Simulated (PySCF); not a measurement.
# C₂H₁₁NSSi₃ (SMILES [H]/N=C\CS[SiH2][SiH2][SiH3]): what the fields show

The calculation's input:

```
{"job": {"kind": "uv", "xc": "wB97X-D", "basis": "def2-SVPD", "nstates": 8, "ntriplets": 3}, "charge": 0, "multiplicity": 1}
N     -2.480583    -0.990149     1.493836
C     -2.521633     0.029495     0.773724
C     -2.413711     0.131217    -0.719884
S     -1.734532    -1.362118    -1.520933
Si     0.303985    -1.348447    -0.796498
Si     1.178240     0.799692    -0.676640
Si     3.465428     0.888876    -0.352688
H     -2.358407    -1.864344     0.978436
H     -2.668547     0.983592     1.275725
H     -1.809213     0.992642    -1.007620
H     -3.415161     0.258334    -1.137457
H      0.282705    -2.049680     0.488317
H      0.914298    -2.243978    -1.773027
H      0.776760     1.554032    -1.879371
H      0.472336     1.521089     0.399704
H      4.040384    -0.458852    -0.336698
H      4.150331     1.640584    -1.404129
H      3.808561     1.524331     0.918788
```

Run with:

```sh
OMP_NUM_THREADS=1 python probes_run.py task.json out
```

Geometry: GFN2-xTB.

All numbers below come from wB97X-D/def2-SVPD, SCF density, gas phase (PySCF 2.14.0).

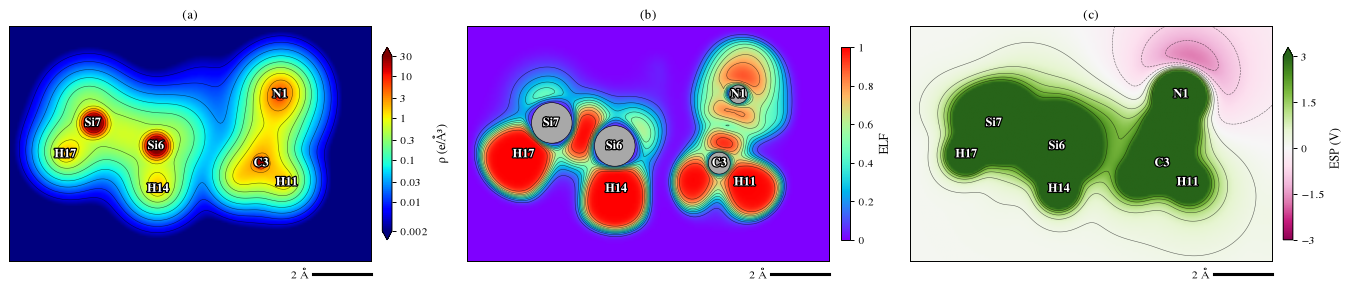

Figure 1. (a) total electron density; (b) ELF; (c) molecular electrostatic potential on the plane of atoms Si7, Si6 and H14. Grey discs cover the atomic cores in the ELF map.

**Describe what can be read from this map.**

- The plane passes through N, C, Si and H nuclei.
- Si–Si (2.31 Å): the density is about 0.66 e/Å³ at the midpoint; the ELF peaks at about 1 between the atoms (a covalent bond).
- C–H (1.09 Å): ρ is about 2 e/Å³ halfway; the ELF climbs to about 1 towards the hydrogen, as it does in any bond to H (a covalent bond by its length).
- The ELF also peaks beside N1, away from the bonds: lone-pair regions.
- In this plane, outside the dense part of the molecule, the potential is most negative (−1.7 V) near N1.

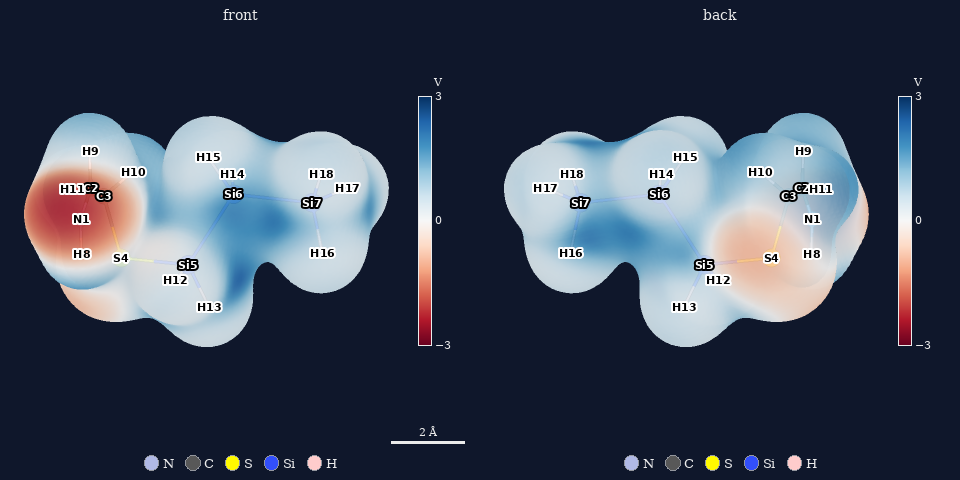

Figure 2. The electrostatic potential painted on the density surface at 0.004 e/bohr³, seen from the front and from behind; red is negative and blue positive.

**Which sites attract a positive test charge, and which a negative one?**

A positive charge is drawn to the negative regions and a negative charge to the positive ones. The most negative region (about −2.2 V) lies over N1, the most positive (about +2.1 V) over Si5 and Si7. N1 is a likely acceptor of a hydrogen bond.

**What dipole moment does the calculation give?**

Its dipole moment is 2.48 D.

The TDDFT wB97X-D/def2-SVPD run behind this (18 atoms in its input) took 2.3 min of wall time on one thread of Arm Neoverse N1, with a peak memory of 1.1 GiB. The host was shared with other jobs, which can slow a run.
